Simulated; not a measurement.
# In2SSe monolayer in a perpendicular field

Wanted: the out-of-plane response of the In2SSe monolayer. A positive field points along +c.

Program: an electronic-structure code. Level of theory: plane-wave DFT, r2SCAN-D4, built-in PAW. Results are calculated unless marked as measured.

### 1. Starting point

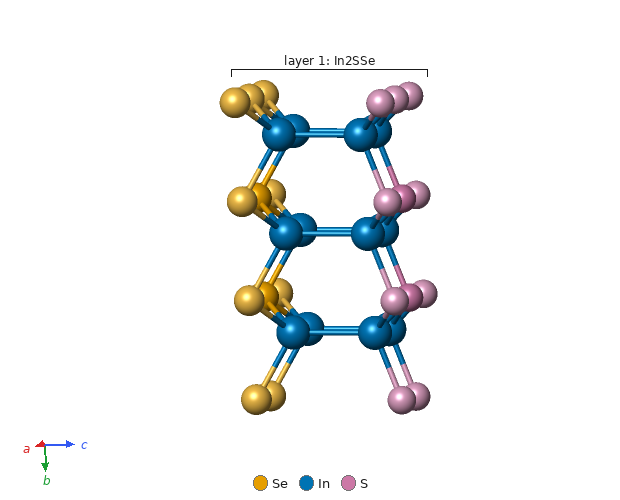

The starting structure, seen from the side, with the c axis across the page (selenium orange, indium blue, sulfur pink). 1×2×1 cells are drawn. Some periodic images of atoms are drawn too.

The cell holds 4 atoms: 1 Se, 2 In and 1 S. Its edges and angles: a = 4.017 Å, b = 4.017 Å, c = 41.155 Å, α = 90.0°, β = 90.0°, γ = 120.0°. Vacuum lies along c.

### 2. Relaxing the slab

The starting cell is a guess, so the in-plane lattice and the atoms are relaxed first, with the slab cut off from its images along the normal.

input.yaml

```yaml
crystal:
  lattice:
    - [4.017, 0.0, 0.0]
    - [-2.0085, 3.478824047, 0.0]
    - [0.0, 0.0, 41.1554838417]
  atoms:
    - { symbol: Se, position: [0.3333333333, 0.6666666667, 0.4385806778] }
    - { symbol: In, position: [0.0, 0.0, 0.4697328586] }
    - { symbol: In, position: [0.0, 0.0, 0.5387394583] }
    - { symbol: S, position: [0.3333333333, 0.6666666667, 0.5614193222] }
  periodic: [true, true, false]
kpoints:
  mp_grid: { grid: [12, 12, 1] }
hamiltonian:
  xc: r2scan
  dispersion: d4
scf:
  occupations: { method: fermi_dirac, width: 0.05 }
  convergence: { dr2_threshold: 1.0e-09 }
relax:
  f_tol: 0.004
  max_steps: 90
  cell: {}
output:
  write_potential: true
  write_density: true
  volumetric_format: npy
```

Command:

```console
$ dft run input.yaml --threads 4 --pin off --max-ram 6144MiB --backend cpu --events-out ev --progress --plain --runs-dir out
```

Numbers of over 12 decimals in the logs are rounded to 6 here.

Output:

```text
Warning: relax.cell: scf.convergence.dr2_threshold = 1e-9 eV is looser than the 1.76469866423e-10 eV advised for a relaxation that steers and ends on the stress (1e-10 eV for each atom of the cell: 4, times the square of relax.cell.stress_2d_tol = 0.05 N/m over 15.1 Å (the atoms' height at the walk's start and 5 Å past either face), 3.321e-2 GPa, over a crystal's default 0.05). What an SCF threshold leaves in a stress goes as its square root, and in the free energy as the threshold itself, and one threshold admits the most on a small cell: [figures from the program's tests cut] Set scf.convergence.dr2_threshold to 1.76469866423e-10 eV or tighter. [rest of the remark cut]
Engine: dft, x86_64-unknown-linux-gnu
Pseudopotentials: kind: paw
Pseudopotential: Se, paw, valence charge 16, recommended cutoff 500 eV (meta_gga), Se.paw
Pseudopotential: In, paw, valence charge 13, recommended cutoff 500 eV (meta_gga), In.paw
Pseudopotential: S, paw, valence charge 6, recommended cutoff 500 eV (meta_gga), S.paw
Functional definition: r2SCAN
  parameter k0 = 0.174
  parameter k1 = 0.065
  parameter a1 = 4.9479
  exchange = r2scan_x(k0 = k0, k1 = k1, a1 = a1)
  correlation = r2scan_c
Crystal: 4 atoms, lattice volume = 575.125 Å³
Basis set: ecut = 500 eV, 14749 PW (Γ), exchange–correlation on 120×120×1280 points (64 copies of the dense FFT grid, shifted against one another)
Bands: 29, of which v1, the nominal top of the filled ones, is band 24 counted from 1 (23 counted from 0)
Symmetry: 6 space group operations
Space group: P3m1 (ITA 156), of the structure as read, at distance tolerance 8.3e-5 Å
k-points: 19 of 144 (time reversal used)
Non-local potential: Se, projectors of the file, l = 0: 2, l = 1: 2, l = 2: 3, l = 3: 1
Non-local potential: In, projectors of the file, l = 0: 2, l = 1: 2, l = 2: 2, l = 3: 2
Non-local potential: S, projectors of the file, l = 0: 2, l = 1: 2, l = 2: 2
PAW form: soft (Blöchl's): semilocal exchange-correlation on the pseudo side does not see the compensation charge
PAW frozen core: Se, regenerated for the run's functional (the file was generated under x = pbe(κ = 0.804, μ = 0.219515), c = pbe(β = 0.066725))
PAW frozen core: In, regenerated for the run's functional (the file was generated under x = pbe(κ = 0.804, μ = 0.219515), c = pbe(β = 0.066725))
PAW frozen core: S, regenerated for the run's functional (the file was generated under x = pbe(κ = 0.804, μ = 0.219515), c = pbe(β = 0.066725))
PAW one-centre angular grid: Se, 590 points (default); XC on 160 Gauss nodes
PAW one-centre angular grid: In, 590 points (default); XC on 289 of its mesh's 2783 points in the sphere
PAW one-centre angular grid: S, 302 points (default); XC on 160 Gauss nodes
Initial density: superposition of atomic densities (neutral atoms: chi_scale 0, normalization atom), corrected by the library's trained network
Initial wavefunctions: pseudopotential atomic-orbital guess
Functional: x = r2scan, c = r2scan; τ floored in thin density (d = 2e-4 eV/Å³)
SCF iter   1: F=—  HF=-17610.466748 eV  |F-HF|=—  |Δ(HF+E_count)|=         —  Δρ=2.63e-3  dr2=2.81e-2  dr2_τ=1.89e-2  ethr=1.77e-3  ⟨swp⟩=13.5  Hψ=3810  notcnv=0
preconditioner: auto → Resta (q_TF=auto, 1.804 Å⁻¹)  ε∞=1.4  [insulator: Δε(μ)=1.485 eV  Ē_g=14.391 eV  σ=0.050 eV  W_gap=1.00  n_scr=22 (ndim 8)  ℏωp=9.5 eV  f_vac=0.785  D(μ)=0.00/eV (n_scr^D=0)  ε∞_Penn≈1.4  vacuum switching on, ρ_ref=1.5e-2 e/Å³]
SCF iter   2: F=—  HF=-17610.485274 eV  |F-HF|=—  |Δ(HF+E_count)|=   1.85e-2  Δρ=1.04e-3  dr2=9.43e-3  dr2_τ=1.55e-4  ethr=5.86e-5  ⟨swp⟩=4.7  Hψ=1622  notcnv=0  defer=17
SCF iter   3: F=—  HF=-17610.488706 eV  |F-HF|=—  |Δ(HF+E_count)|=   3.43e-3  Δρ=6.96e-4  dr2=2.78e-2  dr2_τ=1.68e-4  ethr=1.96e-5  ⟨swp⟩=4.3  Hψ=1057  notcnv=0  defer=17  recentre
SCF iter   4: F=—  HF=-17610.485975 eV  |F-HF|=—  |Δ(HF+E_count)|=   2.73e-3  Δρ=2.84e-4  dr2=1.22e-3  dr2_τ=1.89e-5  ethr=1.96e-5  ⟨swp⟩=3.7  Hψ=873  notcnv=0  defer=19
SCF iter   5: F=—  HF=-17610.486089 eV  |F-HF|=—  |Δ(HF+E_count)|=   1.14e-4  Δρ=7.86e-5  dr2=6.28e-5  dr2_τ=2.96e-6  ethr=2.55e-6  ⟨swp⟩=2.8  Hψ=783  notcnv=0  defer=17
SCF iter   6: F=—  HF=-17610.486096 eV  |F-HF|=—  |Δ(HF+E_count)|=   7.07e-6  Δρ=3.19e-5  dr2=5.12e-6  dr2_τ=1.42e-7  ethr=1.31e-7  ⟨swp⟩=3.1  Hψ=972  notcnv=0  defer=17
SCF iter   7: F=—  HF=-17610.486100 eV  |F-HF|=—  |Δ(HF+E_count)|=   4.49e-6  Δρ=9.97e-6  dr2=4.44e-7  dr2_τ=6.06e-8  ethr=1.07e-8  ⟨swp⟩=2.8  Hψ=953  notcnv=0  defer=17
SCF iter   8: F=—  HF=-17610.486187 eV  |F-HF|=—  |Δ(HF+E_count)|=   8.60e-5  Δρ=3.16e-6  dr2=3.34e-8  dr2_τ=6.52e-9  ethr=9.25e-10  ⟨swp⟩=2.9  Hψ=1143  notcnv=0  defer=17
SCF iter   9: F=—  HF=-17610.486187 eV  |F-HF|=—  |Δ(HF+E_count)|=   7.66e-8  Δρ=6.55e-7  dr2=2.33e-9  dr2_τ=1.26e-10  ethr=6.96e-11  ⟨swp⟩=3.3  Hψ=1060  notcnv=0  defer=17
SCF iter  10: F=-17610.486187 eV  HF=-17610.486187 eV  |F-HF|=1.02e-10  |Δ(HF+E_count)|=   3.85e-9  Δρ=1.66e-7  dr2=1.47e-10  dr2_τ=5.32e-12  ethr=2.08e-12  ⟨swp⟩=11.3  Hψ=4164  notcnv=0
SCF 1 converged in 10 iterations: F = -17610.486187 eV  dr2 = 1.47e-10
  greatest PAW one-centre occupation: 1.000 electrons in one spin orbital (limit 2), on the Se atom at site 0 (counted from 0), in its partial waves of l = 2
relax step   1: F+E_penalty+E_count = -17610.48618660 eV  Δ(F+E_penalty+E_count) = +0.000e0 eV  max|allowed force component| = 1.067e0 eV/Å  Δτ_max = 0.0000 Å  P = -0.008 N/m  Ω = 575.125 Å³  fix = [c, alpha, beta]  reactions: c +0.000 N/m  (10 SCF iters, accepted)
Crystal: 4 atoms, lattice volume = 559.894 Å³
Basis set: ecut = 500 eV, 14269 PW (Γ), exchange–correlation on 120×120×1280 points (64 copies of the dense FFT grid, shifted against one another)
Initial density: handed on by an earlier stage of this run
Initial wavefunctions: those handed on with the density
iter 1 solved again at ethr=6.20e-4 eV; its pass at ethr=3.10e-3 eV (dr2=2.98e-1 eV) is discarded
SCF iter   1: F=—  HF=-17610.310236 eV  |F-HF|=—  |Δ(HF+E_count)|=         —  Δρ=3.73e-3  dr2=2.97e-1  dr2_τ=6.07e-1  ethr=6.20e-4  ⟨swp⟩=2.0  Hψ=3954  notcnv=0
preconditioner: auto → Resta (q_TF=auto, 1.812 Å⁻¹)  ε∞=1.5  [insulator: Δε(μ)=2.191 eV  Ē_g=14.342 eV  σ=0.050 eV  W_gap=1.00  n_scr=22 (ndim 8)  ℏωp=9.7 eV  f_vac=0.785  D(μ)=0.00/eV (n_scr^D=0)  ε∞_Penn≈1.5  vacuum switching on, ρ_ref=1.5e-2 e/Å³]
SCF iter   2: F=—  HF=-17610.611410 eV  |F-HF|=—  |Δ(HF+E_count)|=   3.01e-1  Δρ=4.28e-3  dr2=9.40e-1  dr2_τ=7.47e-3  ethr=6.19e-4  ⟨swp⟩=7.2  Hψ=1591  notcnv=0  defer=6  recentre
[...]
SCF iter   6: F=—  HF=-17610.579763 eV  |F-HF|=—  |Δ(HF+E_count)|=   9.19e-5  Δρ=1.06e-4  dr2=1.38e-4  dr2_τ=1.76e-6  ethr=1.23e-6  ⟨swp⟩=2.9  Hψ=868  notcnv=0  defer=16
SCF iter   7: F=—  HF=-17610.579748 eV  |F-HF|=—  |Δ(HF+E_count)|=   1.51e-5  Δρ=2.22e-5  dr2=5.85e-6  dr2_τ=2.94e-7  ethr=2.88e-7  ⟨swp⟩=2.7  Hψ=1008  notcnv=0  defer=16
SCF iter   8: F=—  HF=-17610.579741 eV  |F-HF|=—  |Δ(HF+E_count)|=   7.16e-6  Δρ=8.14e-6  dr2=3.21e-7  dr2_τ=4.48e-8  ethr=1.22e-8  ⟨swp⟩=2.9  Hψ=1122  notcnv=0  defer=16
SCF iter   9: F=—  HF=-17610.579829 eV  |F-HF|=—  |Δ(HF+E_count)|=   8.78e-5  Δρ=2.47e-6  dr2=3.26e-8  dr2_τ=1.28e-9  ethr=6.69e-10  ⟨swp⟩=3.2  Hψ=1146  notcnv=0  defer=16
SCF iter  10: F=—  HF=-17610.579829 eV  |F-HF|=—  |Δ(HF+E_count)|=   1.86e-8  Δρ=6.75e-7  dr2=3.94e-9  dr2_τ=1.58e-10  ethr=6.80e-11  ⟨swp⟩=3.2  Hψ=1130  notcnv=0  defer=16
SCF iter  11: F=-17610.579829 eV  HF=-17610.579829 eV  |F-HF|=1.06e-10  |Δ(HF+E_count)|=   1.26e-9  Δρ=1.80e-7  dr2=3.53e-10  dr2_τ=1.79e-11  ethr=2.08e-12  ⟨swp⟩=11.3  Hψ=4203  notcnv=0
SCF 3 converged in 11 iterations: F = -17610.579829 eV  dr2 = 3.53e-10
relax step   3: F+E_penalty+E_count = -17610.57982889 eV  Δ(F+E_penalty+E_count) = -7.721e-2 eV  max|allowed force component| = 6.953e-2 eV/Å  Δτ_max = 0.1003 Å  P = -0.419 N/m  Ω = 559.044 Å³  energy of the carried Pulay correction = +2.742e-4 eV  fix = [c, alpha, beta]  reactions: c -0.000 N/m  (11 SCF iters, accepted)
[...]
relax step   4: F+E_penalty+E_count = -17610.58155202 eV  Δ(F+E_penalty+E_count) = -1.723e-3 eV  max|allowed force component| = 3.232e-2 eV/Å  Δτ_max = 0.0076 Å  P = -0.143 N/m  Ω = 556.456 Å³  energy of the carried Pulay correction = +3.191e-4 eV  fix = [c, alpha, beta]  reactions: c -0.000 N/m  (9 SCF iters, accepted)
[...]
relax step   5: F+E_penalty+E_count = -17610.58186647 eV  Δ(F+E_penalty+E_count) = -3.145e-4 eV  max|allowed force component| = 1.246e-2 eV/Å  Δτ_max = 0.0035 Å  P = -0.006 N/m  Ω = 554.272 Å³  energy of the carried Pulay correction = +3.571e-4 eV  fix = [c, alpha, beta]  reactions: c -0.000 N/m  (9 SCF iters, accepted)
[...]
relax step   6: F+E_penalty+E_count = -17610.58187268 eV  Δ(F+E_penalty+E_count) = -6.208e-6 eV  max|allowed force component| = 7.099e-4 eV/Å  Δτ_max = 0.0009 Å  P = +0.001 N/m  Ω = 554.440 Å³  energy of the carried Pulay correction = +3.542e-4 eV  fix = [c, alpha, beta]  reactions: c +0.000 N/m  (7 SCF iters, accepted)
Initial wavefunctions: pseudopotential atomic-orbital guess (no wavefunctions were taken with the density)
iter 1 solved again at ethr=2.34e-7 eV; its pass at ethr=3.10e-3 eV (dr2=1.12e-4 eV) is discarded
SCF iter   1: F=—  HF=-17610.581697 eV  |F-HF|=—  |Δ(HF+E_count)|=         —  Δρ=1.13e-5  dr2=8.30e-8  dr2_τ=4.80e-7  ethr=2.34e-7  ⟨swp⟩=5.4  Hψ=6132  notcnv=0
eigensolver tolerance schedule: the retry pair's looser diagonalisation over-reported the residual by 1351.66 of it (diagonalisation noise at 0.11 of the residual, at the tolerance the schedule requests for it); recorded, not acted on — ethr = c·dr2/N_el stays at c = 1.0e-1
SCF iter   2: F=—  HF=-17610.581573 eV  |F-HF|=—  |Δ(HF+E_count)|=   1.23e-4  Δρ=5.79e-6  dr2=2.54e-8  dr2_τ=2.10e-8  ethr=1.73e-10  ⟨swp⟩=4.4  Hψ=1710  notcnv=0
SCF iter   3: F=—  HF=-17610.581574 eV  |F-HF|=—  |Δ(HF+E_count)|=   1.48e-7  Δρ=1.42e-6  dr2=1.02e-7  dr2_τ=9.97e-10  ethr=5.30e-11  ⟨swp⟩=2.6  Hψ=1027  notcnv=0  recentre
SCF iter   4: F=—  HF=-17610.581574 eV  |F-HF|=—  |Δ(HF+E_count)|=   1.02e-8  Δρ=6.92e-7  dr2=5.71e-9  dr2_τ=3.54e-10  ethr=5.30e-11  ⟨swp⟩=3.5  Hψ=957  notcnv=0
SCF iter   5: F=-17610.581574 eV  HF=-17610.581574 eV  |F-HF|=1.46e-11  |Δ(HF+E_count)|=   1.45e-9  Δρ=1.91e-7  dr2=2.84e-10  dr2_τ=2.66e-11  ethr=2.08e-12  ⟨swp⟩=14.1  Hψ=5069  notcnv=0
SCF 7 converged in 5 iterations: F = -17610.581574 eV  dr2 = 2.84e-10
relax step   7: F+E_penalty+E_count = -17610.58157359 eV  Δ(F+E_penalty+E_count) = +2.991e-4 eV  max|allowed force component| = 7.171e-4 eV/Å  Δτ_max = 0.0000 Å  P = -0.003 N/m  Ω = 554.440 Å³  fix = [c, alpha, beta]  reactions: c -0.000 N/m  stress off target by 2.66e-3 N/m on what of the cell is left free  SCF on the basis re-selected at this cell (its energy is not comparable with the rows above)  (5 SCF iters)
basis re-selected at this cell: Δ(F+E_penalty+E_count) = +2.991e-4 eV, ΔP = -0.003 N/m vs the last step (what re-selecting the basis moved, of the pressure what is left beyond the Pulay correction that the steps carried, after the strain that the cell walked since its last selection, with what the two solves' SCF thresholds leave and, on support functions, any second-order correction that the steps lacked; it is no m [...]
WARN: The output density's exchange-correlation potential varies sharply where the density is thin. Do not read a vacuum level from v_tot or v_xc, or from such a field of the output density. On a cell that repeats whose density bears no net charge and no dipole along the vacuum's axis use v_es (v_loc + v_h of the components); under efield.dipole_correction with no amplitude use v_es + v_field, which holds any externa [...]
SCF converged after 5 iterations
Free energy (F): -17610.581574 eV
Harris-Foulkes:  -17610.581574 eV  (|F-HF|=1.46e-11)
Internal energy: -17610.581574 eV  (E = F + TS)
E sigma→0 (E₀):  -17610.581574 eV
Fermi energy:    -5.286481 eV
--- Per-component energies (eV) ---
  E_band       = -1150.237370
  E_kinetic    = 710.235050
  E_local      = -128317.319517  (includes V_loc(G=0)·N_el)
  E_nonlocal   = 169.149207
  E_hartree    = 63550.475916
  E_xc         = -590.648344
  E_vxc        = -412.231750  (∫ρ·V_xc dr)
  E_paw        = -10904.686711  (= ΣΔE_a)
  E_vpaw       = -425.745128  (= ΣTr[D̂ρ^β])
  E_aug_tail   = -0.000194  (compensation charges beyond the density's cutoff)
  E_vtau       = 24.725615  (kinetic-family band-sum trace: ∫τ·v_τ [+ j·A + Jᵃ·Aᵃ] dr)
  E_ewald      = 57772.461077
  E_disp       = -0.304612  (pairwise vdW)
  E_core_change = 0.056555  (= ΣΔE_core)
  E_smearing   = -0.000000  (= −TS)
  E_closure    = 0.000000  (closes the sum)
  Σ components = -17610.581574   (vs F -17610.581574, Δ=0.00e0)
--- Forces (eV/Å), atoms counted from 1 ---
  atom   1  Se     0.00000000     0.00000000    -0.00065870
  atom   2  In     0.00000000    -0.00000000    -0.00019487
  atom   3  In    -0.00000000    -0.00000000     0.00013865
  atom   4  S      0.00000000     0.00000000     0.00071786
  max |Σ_I F_I| component: 2.95e-6 eV/Å
--- 2D stress c σ (N/m, compression-positive) ---
       -0.002660      -0.000000      -0.000000
       -0.000000      -0.002660      -0.000000
       -0.000000      -0.000000      -0.000000
  P = ½ c Tr σ = -0.0027 N/m
--- Band table (eV; the first three rows and the last of 19) ---
  k-point 0: bands = [... 20 lower, -7.4713, -6.6958, -6.6958, -6.5006, -4.3102, -2.8452, -0.7494, -0.7494, ... 1 higher]
  k-point 1: bands = [... 20 lower, -7.5471, -7.1221, -6.7847, -6.4535, -3.9820, -2.4810, -1.1627 (-1.1627°), -0.6750, ... 1 higher]
  k-point 2: bands = [... 20 lower, -7.8851, -7.7435, -7.0115, -6.4254, -3.4294, -2.3003, -1.3803 (-1.3803°), -0.5273, ... 1 higher]
  k-point 18: bands = [... 20 lower, -9.3798, -8.3067, -7.8305, -7.4644, -3.5281, -2.6525, -1.8720, -0.7762, ... 1 higher]
  ° read free of the cell's end (the report's vacuum.weakly_bound_levels)
--- Relaxed structure (6 steps of the walk, 6 accepted, 1 SCFs on fresh bases) ---
  F+E_penalty+E_count = -17610.58157359 eV   max|allowed force component| = 7.171e-4 eV/Å   (the final SCF, on the basis selected at the relaxed cell)
  cell:  # Å, volume = 554.4403 Å³
    - [3.944103, -5.395491046991618e-18, 0]
    - [-1.972051, 3.415693, 0]
    - [0, 0, 41.1554838417]
  atoms:
    - { symbol: Se, position: [0.333333, 0.666667, 0.437486] }
    - { symbol: In, position: [0, -3.7007434155248937e-17, 0.469316] }
    - { symbol: In, position: [0, -3.7007434155248937e-17, 0.537125] }
    - { symbol: S, position: [0.333333, 0.666667, 0.564544] }
```

Run time: 82 s. Hardware: 4 threads of Intel Xeon 6975P-C (Granite Rapids), shared host; peak memory 2 GiB.

The steps of the relaxation:

```csv
step,energy less that of the first step (eV),largest force component (eV/Å),volume (Å³)
1,0.0000,1.0668,575.12
2,-0.0164,1.3992,559.89
3,-0.0936,0.0695,559.04
4,-0.0954,0.0323,556.46
5,-0.0957,0.0125,554.27
6,-0.0957,0.0007,554.44
7*,-0.0954,0.0007,554.44
```

Relaxation steps marked * repeat the geometry before them on a plane-wave basis chosen anew for their cell, so energy and pressure can jump there.

Forces are held to the 6 operations that the run works with; a distortion that breaks them can't arise in this run.

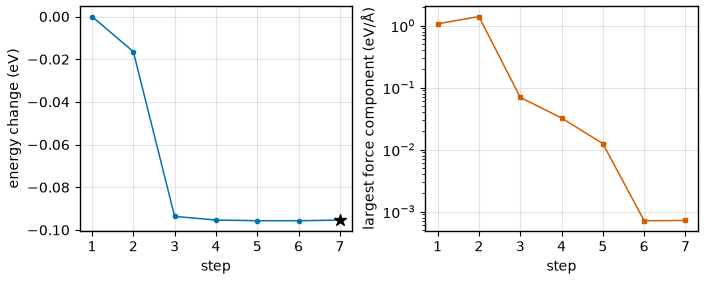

Energy and largest force along the relaxation. Stars mark steps on a basis chosen anew.

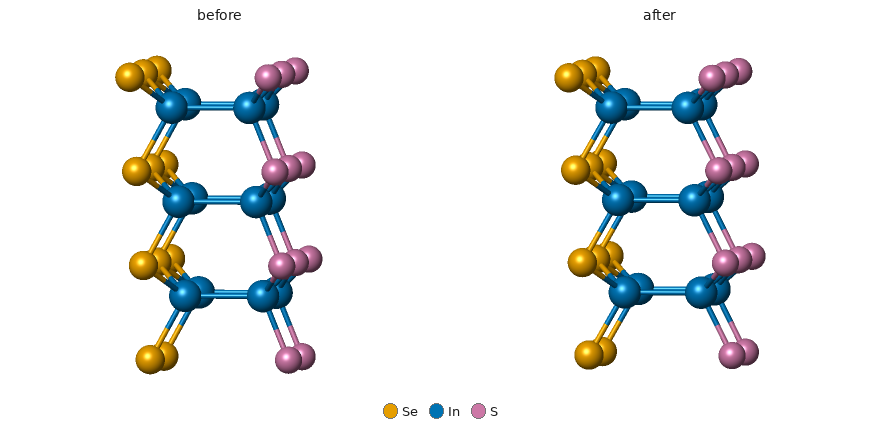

The structure before and after the relaxation, drawn at the same scale.

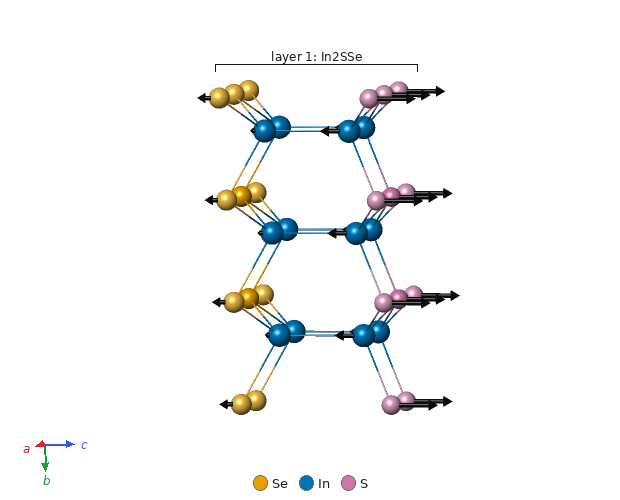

Displacements in the relaxation, exaggerated, measured against the changing cell; the longest in the cell stands for 0.13 Å. 1×2×1 cells are drawn. Some periodic images of atoms are drawn too.

```csv
cell as run,before,after,change
a (Å),4.017,3.944,-1.8 %
b (Å),4.017,3.944,-1.8 %
```

The atoms that moved most (Å, along periodic axes as changes of fractional coordinates times the final cell, across vacuum about the mean position):

```csv
atom,dx,dy,dz,length
S4,0.000,0.000,0.129,0.129
In3,0.000,0.000,-0.066,0.066
Se1,0.000,0.000,-0.045,0.045
In2,0.000,0.000,-0.017,0.017
```

This step gave:

```
gap on the k-mesh : 2.115 eV
```

The lattice constant a goes from 4.017 to 3.944 Å.

(Part 1 of 4 ends here.)

[Logs are printed without paths, hosts, clocks, repeated set-up lines and the standing remarks that a program may print on its own settings, such as how far it seeks lower states.]

[Hosts, paths, dates, database ids (printed as entryN), source tags and the programs' standing remarks are cut or masked in the printed files.]

[Maps of the electrostatic potential energy from the program leave out the sawtooth potential of an applied field or a dipole correction, so their vacuum need not be flat; planar profiles and work functions include it.]
